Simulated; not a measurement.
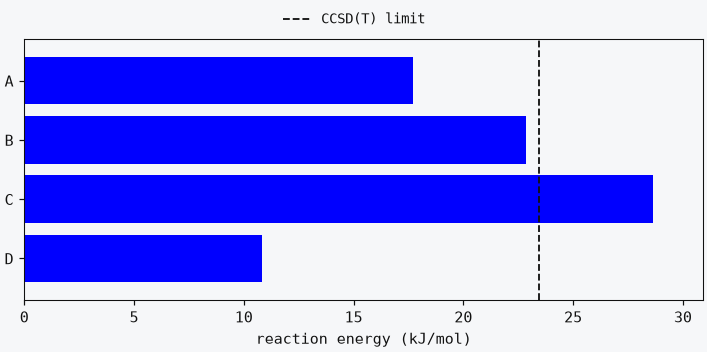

Electronic reaction energy of CH₆BBrSi ([SiH3]BCBr) + CHF₃ (FC(F)F) → CH₄BBr (BCBr) + CH₃F₃Si (FC(F)(F)[SiH3]) (SMILES in brackets) at several levels (functionals in def2-TZVPP unless a basis is named), isolated molecules at PBE0-D4 triple-zeta geometries, minima by their frequencies, no zero-point or thermal terms. The line is frozen-core CCSD(T) at the basis limit (MP2 extrapolated from triple and quadruple zeta, plus CCSD(T) less MP2 in a smaller set). The distance of SCS-MP2/def2-SVP to the limit includes basis error.

### The letters stand for BLYP, HF/def2-TZVPP, LC-wPBE and SCS-MP2/def2-SVP. Which is which?

A: HF/def2-TZVPP (17.7 kJ/mol); B: LC-wPBE (22.8 kJ/mol); C: SCS-MP2/def2-SVP (28.6 kJ/mol); D: BLYP (10.8 kJ/mol).

Caveats: no scalar relativity up to krypton; outer-core shells are correlated without core-valence functions, which makes the correlated values less sure; one conformer of each flexible molecule.
